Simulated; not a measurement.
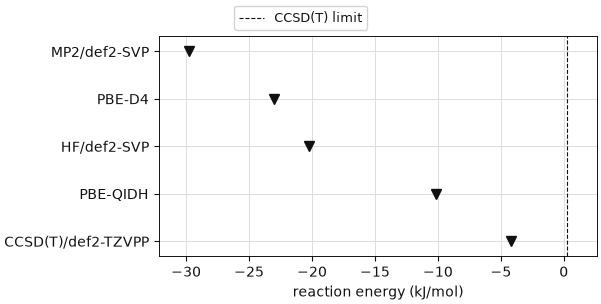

Electronic reaction energy of CH₃ClFISi (FC(I)[SiH2]Cl) + SiPH₅O ([SiH3]OP) → SiPH₄Cl (P[SiH2]Cl) + CH₄FIOSi (FC(I)O[SiH3]) (SMILES in brackets) at several levels (functionals in def2-TZVPP unless a basis is named), isolated molecules at PBE0-D4 triple-zeta geometries, minima by their frequencies, no zero-point or thermal terms. The line is frozen-core CCSD(T) at the basis limit (MP2 extrapolated from triple and quadruple zeta, plus CCSD(T) less MP2 in a smaller set). PBE-QIDH holds a correlation term that converges slowly with the basis, so part of the distance to the limit is basis error. No dispersion term is added to PBE-QIDH. The distance of MP2/def2-SVP, HF/def2-SVP and CCSD(T)/def2-TZVPP to the limit includes basis error. Core potentials past Kr. The limit lies 4.5 kJ/mol from CCSD(T)/def2-TZVPP, so the line itself is uncertain by a part of that.

> What do zero-point energy and temperature add?

Zero-point change 1.7 kJ/mol; at 298.15 K and 1 bar the CCSD(T) limit plus thermal terms gives an enthalpy of reaction of 0.9 and a free energy of 5.5 kJ/mol (harmonic PBE0-D4 modes, ideal gas).

> What range do the values span, the line included?

From −29.8 kJ/mol (MP2/def2-SVP) to 0.3 kJ/mol (CCSD(T) limit).

Note: outer-core shells are correlated without core-valence functions, which makes the correlated values less sure; spin-orbit coupling is left out, and with I it can shift these values; one conformer of each flexible molecule.
